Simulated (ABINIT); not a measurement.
# SiTe2 (Fm-3m): phonons by linear response, part 3 of 3

How does SiTe2 (Fm-3m) vibrate, and is this structure a minimum?

ABINIT 10.8.3; DFT LDA, scalar-relativistic, plane waves, HGH norm-conserving pseudopotentials.

So far. Step 5 (Relaxation): The volume changes by +0.1 % in this run and stands +32.2 % from the first cell. Step 7 (Zone-centre response): The acoustic modes at Γ come out as far as 0.4 cm⁻¹ from zero, where they should vanish, a small numerical error. The relaxed cell has a = 6.814 Å (conventional setting).

The structure was built from a prototype and need not be the compound's stable phase.

## Step 9: Dispersion

anaddb transforms the dynamical matrices to force constants and back along the path; points of the mesh come back as solved, but for the sum rule and, in polar crystals, the LO-TO term at Γ; the rest is interpolation.

The input, anaddb.abi:

```
ddb_filepath "all_DDB"
output_file "anaddb.abo"
outdata_prefix "anaddb"
ifcflag 1
ngqpt 2 2 2
nqshft 1
q1shft 0.0 0.0 0.0
asr 1
chneut 0
dipdip 0
dipquad 0
quadquad 0
enunit 0
eivec 0
nph1l 62
qph1l 
    0.0 0.0 0.0 1.0
    0.05 0.0 0.05 1.0
    0.1 0.0 0.1 1.0
    0.15 0.0 0.15 1.0
    0.2 0.0 0.2 1.0
    0.25 0.0 0.25 1.0
    0.3 0.0 0.3 1.0
    0.35 0.0 0.35 1.0
    0.4 0.0 0.4 1.0
    0.45 0.0 0.45 1.0
    0.5 0.0 0.5 1.0
    0.5125 0.025 0.5125 1.0
    0.525 0.05 0.525 1.0
    0.5375 0.075 0.5375 1.0
    0.55 0.1 0.55 1.0
    0.5625 0.125 0.5625 1.0
    0.575 0.15 0.575 1.0
    0.5875 0.175 0.5875 1.0
    0.6 0.2 0.6 1.0
    0.6125 0.225 0.6125 1.0
    0.625 0.25 0.625 1.0
    0.375 0.375 0.75 1.0
    0.3375 0.3375 0.675 1.0
    0.3 0.3 0.6 1.0
    0.2625 0.2625 0.525 1.0
    0.225 0.225 0.45 1.0
    0.1875 0.1875 0.375 1.0
    0.15 0.15 0.3 1.0
    0.1125 0.1125 0.225 1.0
    0.075 0.075 0.15 1.0
    0.0375 0.0375 0.075 1.0
    0.0 0.0 0.0 1.0
    0.05 0.05 0.05 1.0
    0.1 0.1 0.1 1.0
    0.15 0.15 0.15 1.0
    0.2 0.2 0.2 1.0
    0.25 0.25 0.25 1.0
    0.3 0.3 0.3 1.0
    0.35 0.35 0.35 1.0
    0.4 0.4 0.4 1.0
    0.45 0.45 0.45 1.0
    0.5 0.5 0.5 1.0
    0.5 0.475 0.525 1.0
    0.5 0.45 0.55 1.0
    0.5 0.425 0.575 1.0
    0.5 0.4 0.6 1.0
    0.5 0.375 0.625 1.0
    0.5 0.35 0.65 1.0
    0.5 0.325 0.675 1.0
    0.5 0.3 0.7 1.0
    0.5 0.275 0.725 1.0
    0.5 0.25 0.75 1.0
    0.5 0.225 0.725 1.0
    0.5 0.2 0.7 1.0
    0.5 0.175 0.675 1.0
    0.5 0.15 0.65 1.0
    0.5 0.125 0.625 1.0
    0.5 0.1 0.6 1.0
    0.5 0.075 0.575 1.0
    0.5 0.05 0.55 1.0
    0.5 0.025 0.525 1.0
    0.5 0.0 0.5 1.0
```

The input, mrgddb.in:

```
all_DDB
merged
3
dfpt_gammao_DDB
dfpt_qo_DS1_DDB
dfpt_qo_DS2_DDB
```

Run with:

```bash
$ mrgddb < mrgddb.in > mrgddb.log
$ OMP_NUM_THREADS=1 anaddb anaddb.abi > anaddb.log
```

anaddb.abo, the main output file:

```text
[banners, grids, parts of the stress and lines that vanish by symmetry left out]
-outvars_anaddb: echo values of input variables ----------------------

 Flags :
[...]
Phonon wavevector (reduced coordinates) :  0.00000  0.00000  0.00000
 Phonon energies in Hartree :
[...]
Phonon frequencies in cm-1    :
-  0.000000E+00  0.000000E+00  0.000000E+00  1.010039E+02  1.010039E+02
-  1.010039E+02  1.047176E+02  1.047176E+02  1.047176E+02
[...]
Phonon wavevector (reduced coordinates) :  0.05000  0.00000  0.05000
 Phonon energies in Hartree :
[...]
Phonon frequencies in cm-1    :
- -3.921874E+00 -3.921874E+00  1.438250E+01  9.764499E+01  9.764499E+01
-  9.876235E+01  1.053004E+02  1.069551E+02  1.069551E+02
[...]
Phonon wavevector (reduced coordinates) :  0.10000  0.00000  0.10000
 Phonon energies in Hartree :
[...]
Phonon frequencies in cm-1    :
- -7.086201E+00 -7.086201E+00  2.854199E+01  9.190771E+01  9.190771E+01
-  9.202066E+01  1.068964E+02  1.093590E+02  1.093590E+02
[...]
Phonon wavevector (reduced coordinates) :  0.15000  0.00000  0.15000
 Phonon energies in Hartree :
[...]
Phonon frequencies in cm-1    :
- -8.664478E+00 -8.664478E+00  4.225389E+01  8.064732E+01  8.499567E+01
-  8.499567E+01  1.091013E+02  1.108205E+02  1.108205E+02
[...]
Phonon wavevector (reduced coordinates) :  0.20000  0.00000  0.20000
 Phonon energies in Hartree :
[...]
Phonon frequencies in cm-1    :
- -7.443942E+00 -7.443942E+00  5.527360E+01  6.401512E+01  7.702899E+01
-  7.702899E+01  1.113876E+02  1.113876E+02  1.113985E+02
  Phonon wavevector (reduced coordinates) :  0.25000  0.00000  0.25000
 Phonon energies in Hartree :
[...]
Phonon frequencies in cm-1    :
-  5.401252E+00  5.401252E+00  3.898794E+01  6.730991E+01  6.805118E+01
-  6.805118E+01  1.112821E+02  1.112821E+02  1.133223E+02
  Phonon wavevector (reduced coordinates) :  0.30000  0.00000  0.30000
 Phonon energies in Hartree :
[...]
Phonon frequencies in cm-1    :
- -3.104785E+01  1.273168E+01  1.273168E+01  5.822104E+01  5.822104E+01
-  7.801445E+01  1.108155E+02  1.108155E+02  1.145847E+02
  Phonon wavevector (reduced coordinates) :  0.35000  0.00000  0.35000
 Phonon energies in Hartree :
[...]
Phonon frequencies in cm-1    :
- -5.589566E+01  1.603700E+01  1.603700E+01  4.840459E+01  4.840459E+01
-  8.700043E+01  1.102885E+02  1.102885E+02  1.151280E+02
  Phonon wavevector (reduced coordinates) :  0.40000  0.00000  0.40000
 Phonon energies in Hartree :
[...]
Phonon frequencies in cm-1    :
- -6.916962E+01  1.155167E+01  1.155167E+01  4.151834E+01  4.151834E+01
-  9.387735E+01  1.098904E+02  1.098904E+02  1.151046E+02
  Phonon wavevector (reduced coordinates) :  0.45000  0.00000  0.45000
 Phonon energies in Hartree :
[...]
Phonon frequencies in cm-1    :
- -7.632128E+01 -1.356172E+01 -1.356172E+01  3.954356E+01  3.954356E+01
-  9.826507E+01  1.096723E+02  1.096723E+02  1.148206E+02
  Phonon wavevector (reduced coordinates) :  0.50000  0.00000  0.50000
 Phonon energies in Hartree :
[...]
Phonon frequencies in cm-1    :
- -7.860584E+01 -1.842227E+01 -1.842227E+01  3.942013E+01  3.942013E+01
-  9.979205E+01  1.096067E+02  1.096067E+02  1.146568E+02
  Phonon wavevector (reduced coordinates) :  0.51250  0.02500  0.51250
 Phonon energies in Hartree :
[...]
Phonon frequencies in cm-1    :
- -7.849309E+01 -1.796859E+01 -1.794524E+01  3.914157E+01  3.940039E+01
-  9.969242E+01  1.095807E+02  1.096217E+02  1.146067E+02
  Phonon wavevector (reduced coordinates) :  0.52500  0.05000  0.52500
 Phonon energies in Hartree :
[...]
Phonon frequencies in cm-1    :
- -7.815538E+01 -1.654495E+01 -1.644756E+01  3.830414E+01  3.934472E+01
-  9.939452E+01  1.095033E+02  1.096674E+02  1.144572E+02
  Phonon wavevector (reduced coordinates) :  0.53750  0.07500  0.53750
 Phonon energies in Hartree :
[...]
Phonon frequencies in cm-1    :
- -7.759437E+01 -1.389792E+01 -1.365398E+01  3.690179E+01  3.926374E+01
-  9.890127E+01  1.093757E+02  1.097463E+02  1.142102E+02
[...]
Phonon wavevector (reduced coordinates) :  0.50000  0.47500  0.52500
 Phonon energies in Hartree :
[...]
Phonon frequencies in cm-1    :
- -4.683420E+01 -1.176267E+01  1.021146E+01  5.308968E+01  7.438596E+01
-  7.471643E+01  1.040192E+02  1.042027E+02  1.163635E+02
  Phonon wavevector (reduced coordinates) :  0.50000  0.45000  0.55000
 Phonon energies in Hartree :
[...]
Phonon frequencies in cm-1    :
- -4.589816E+01 -2.455980E+01  1.413966E+01  5.845358E+01  7.138340E+01
-  7.284752E+01  1.042753E+02  1.049177E+02  1.159461E+02
  Phonon wavevector (reduced coordinates) :  0.50000  0.42500  0.57500
 Phonon energies in Hartree :
[...]
Phonon frequencies in cm-1    :
- -4.481484E+01 -3.348704E+01  1.920394E+01  6.373338E+01  6.654474E+01
-  7.071755E+01  1.046484E+02  1.058199E+02  1.153274E+02
  Phonon wavevector (reduced coordinates) :  0.50000  0.40000  0.60000
 Phonon energies in Hartree :
[...]
Phonon frequencies in cm-1    :
- -4.415367E+01 -4.011453E+01  2.476607E+01  6.008845E+01  6.408952E+01
-  7.265208E+01  1.050891E+02  1.066627E+02  1.146110E+02
  Phonon wavevector (reduced coordinates) :  0.50000  0.37500  0.62500
 Phonon energies in Hartree :
[...]
Phonon frequencies in cm-1    :
- -4.510206E+01 -4.434417E+01  3.017729E+01  5.236549E+01  6.057019E+01
-  7.763674E+01  1.055441E+02  1.072718E+02  1.139200E+02
  Phonon wavevector (reduced coordinates) :  0.50000  0.35000  0.65000
 Phonon energies in Hartree :
[...]
Phonon frequencies in cm-1    :
- -4.881914E+01 -4.545541E+01  3.414846E+01  4.444844E+01  5.654636E+01
-  8.248317E+01  1.059483E+02  1.075514E+02  1.133710E+02
[...]
Phonon wavevector (reduced coordinates) :  0.50000  0.02500  0.52500
 Phonon energies in Hartree :
[...]
Phonon frequencies in cm-1    :
- -7.837992E+01 -1.815437E+01 -1.678703E+01  3.865785E+01  3.958005E+01
-  9.959619E+01  1.094666E+02  1.097229E+02  1.145565E+02
  Phonon wavevector (reduced coordinates) :  0.50000  0.00000  0.50000
 Phonon energies in Hartree :
[...]
Phonon frequencies in cm-1    :
- -7.860584E+01 -1.842227E+01 -1.842227E+01  3.942013E+01  3.942013E+01
-  9.979205E+01  1.096067E+02  1.096067E+02  1.146568E+02
-
```

Wall time 0.72 s (1 thread of AMD EPYC 7B13 (Zen 3), shared host).

Numbers from this step:

- lowest frequency on the path: -78.61 cm⁻¹

Anaddb. The phonon branches at the labelled points (cm⁻¹):

```csv
point,branch 1,branch 2,branch 3,branch 4,branch 5,branch 6,branch 7,branch 8,branch 9
Γ,0,0,0,101,101,101,105,105,105
X,-79,-18,-18,39,39,100,110,110,115
U,-68,-7,32,32,40,91,107,110,112
jump to K,-68,-7,32,32,40,91,107,110,112
Γ,0,0,0,101,101,101,105,105,105
L,-47,9,9,51,75,75,104,104,116
W,-55,-51,7,47,47,93,106,106,113
X,-79,-18,-18,39,39,100,110,110,115
```

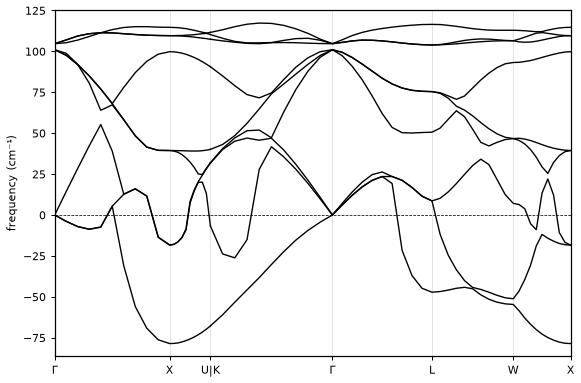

Phonon branches along the path.

The path dips to 79i cm⁻¹.

## Step 10: Density of states

Sums over the zone need many more wavevectors than were solved, so the interpolation is sampled on a dense mesh.

The input, anaddb.abi:

```
ddb_filepath "all_DDB"
output_file "anaddb.abo"
outdata_prefix "anaddb"
ifcflag 1
ngqpt 2 2 2
nqshft 1
q1shft 0.0 0.0 0.0
asr 1
chneut 0
dipdip 0
dipquad 0
quadquad 0
prtdos 2
ng2qpt 11 11 11
dosdeltae 4.5563e-06
ntemper 11
temperinc 100.0
tempermin 0.0
```

Run with:

```bash
$ OMP_NUM_THREADS=1 anaddb anaddb.abi > anaddb.log
```

anaddb.abo, the main output file:

```text
-outvars_anaddb: echo values of input variables ----------------------

 Flags :
     ifcflag         1
 Miscellaneous information :
         asr         1
      chneut         0
 Interatomic Force Constants Inputs :
      dipdip         0
     dipquad         0
    quadquad         0
      ifcana         0
      ifcout         0
 Description of grid 1 :
        brav         1
       ngqpt         2         2         2
      nqshft         1
      q1shft
                     0.00000000E+00  0.00000000E+00  0.00000000E+00
 Phonon DOS information :
   dosdeltae  4.55630000E-06
    dossmear  4.55633525E-06
 Description of grid 2 (Fourier interp. or BZ sampling):
      ng2qpt        11        11        11
      ngrids         4
      q2shft         0.00000000E+00  0.00000000E+00  0.00000000E+00

================================================================================

 read the DDB information and perform some checks

  ==== Info on the Cryst% object ====
 Real(R)+Recip(G) space primitive vectors, cartesian coordinates (Bohr,Bohr^-1):
 R(1)=  0.0000000  6.4379795  6.4379795  G(1)= -0.0776641  0.0776641  0.0776641
 R(2)=  6.4379795  0.0000000  6.4379795  G(2)=  0.0776641 -0.0776641  0.0776641
 R(3)=  6.4379795  6.4379795  0.0000000  G(3)=  0.0776641  0.0776641 -0.0776641
 Unit cell volume ucvol=  5.3367735E+02 bohr^3
 Angles (23,13,12)=  6.00000000E+01  6.00000000E+01  6.00000000E+01 degrees
 Time-reversal symmetry is present
 Reduced atomic positions [iatom, xred, symbol]:
    1)    0.0000000  0.0000000  0.0000000  Si
    2)    0.2500000  0.2500000  0.2500000  Te
    3)    0.7500000  0.7500000  0.7500000  Te

 DDB file with 3 blocks has been read.

================================================================================

 Calculation of the interatomic forces

       Homogeneous q point set in the B.Z.
 Grid q points  :        8
  1)   0.00000000E+00  0.00000000E+00  0.00000000E+00
  2)   5.00000000E-01  0.00000000E+00  0.00000000E+00
  3)   0.00000000E+00  5.00000000E-01  0.00000000E+00
  4)   5.00000000E-01  5.00000000E-01  0.00000000E+00
  5)   0.00000000E+00  0.00000000E+00  5.00000000E-01
  6)   5.00000000E-01  0.00000000E+00  5.00000000E-01
  7)   0.00000000E+00  5.00000000E-01  5.00000000E-01
  8)   5.00000000E-01  5.00000000E-01  5.00000000E-01

 The interatomic forces have been obtained

================================================================================

 Calculation of phonon density of states

 Average speed of sound partial sums:     0.4728027969E-03 (at units)
-                                   =           1.0343 [km/s]

 Debye frequency from partial sums:     0.2271977897E-03 (Ha)
-                                 =     0.1494889644E+01 (THz)
-Debye temperature from partial sums:     0.7174338769E+02 (K)

 Average speed of sound:     0.3573590038E-04 (at units)
-                      =           0.0782 [km/s]

 Debye frequency from DOS:     0.1717231292E-04 (Ha)
-                        =     0.1129883912E+00 (THz)
-Debye temperature from DOS:     0.5422587539E+01 (K)

-
```

It took 0.76 s on 1 thread.

Read from the output:

```yaml
share_of_modes_beyond_3i_cm_minus1_on_the_dense_interpolated_mesh: 0.1739
```

The phonon density of states has structure finer than the step of the table below, so its rows give means over 10 cm⁻¹, whole bins alone (the curve runs from -109 to 146 cm⁻¹). Peaks (cm⁻¹: height): 72.4: 0.107, 106.4: 0.553, 115.4: 0.315.

Tetrahedra. The phonon density of states by wavenumber; means over each step:

```
wavenumber (cm⁻¹)  phonon density of states (1/cm⁻¹/cell)
              -90                                       0
              -80                                  6.5e-4
              -70                                 0.00920
              -60                                  0.0186
              -50                                  0.0238
              -40                                  0.0292
              -30                                  0.0323
              -20                                  0.0209
              -10                                  0.0177
                0                                  0.0173
               10                                  0.0218
               20                                  0.0427
               30                                  0.0497
               40                                  0.0512
               50                                  0.0606
               60                                  0.0612
               70                                  0.0545
               80                                  0.0535
               90                                  0.0330
              100                                  0.0224
              110                                   0.238
              120                                  0.0361
              130                                       0
```

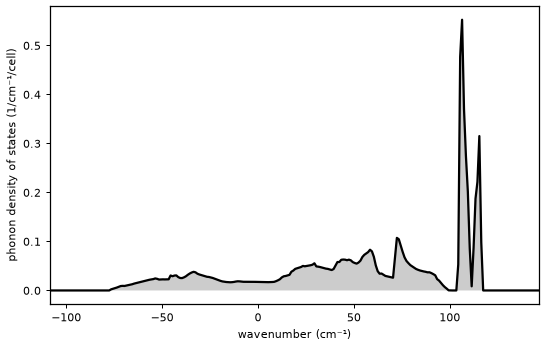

Phonon density of states, plotted against wavenumber.

## Step 11: Summary of results

```yaml
space_group_after_relaxation: Fm-3m
volume_per_atom: 26.4 Å³
highest_optical_zone_centre_mode_no_lo_to_term: 104.7 cm⁻¹
lowest_optical_zone_centre_mode: 101 cm⁻¹
q_mesh: 2×2×2
lowest_mode_on_the_q_mesh_acoustic_ones_at_the_zone_centre_apart: -78.6 cm⁻¹
imaginary_modes_on_the_q_mesh: yes
```

In words: SiTe2 (Fm-3m) is unstable: a mode solved on the 2×2×2 mesh is imaginary, 79i cm⁻¹; its spectrum reaches 117 cm⁻¹. At the LDA level the optical modes of SiTe2 (Fm-3m) at the zone centre run from 101 to 105 cm⁻¹. The most unstable solved mode lies at q = (0.5, 0.5, 0), on the zone boundary, so the distortion that it points to doubles the cell. These are harmonic frequencies at zero temperature: anharmonic shifts and linewidths and thermal expansion are left out. Spin-orbit coupling is left out, which can matter for the heavy elements here. In a metal the frequencies hang on the k mesh and the smearing, most of all near Kohn anomalies. The structure is a hypothetical one, built on a prototype.

[Host names and launcher messages were left out of these logs when they were recorded.]

[Logs are printed without paths, hosts, clocks, repeated set-up lines and the standing remarks that a program may print on its own settings, such as how far it seeks lower states.]

[Hosts, paths, dates, database ids (printed as entryN), source tags and the programs' standing remarks are cut or masked in the printed files.]
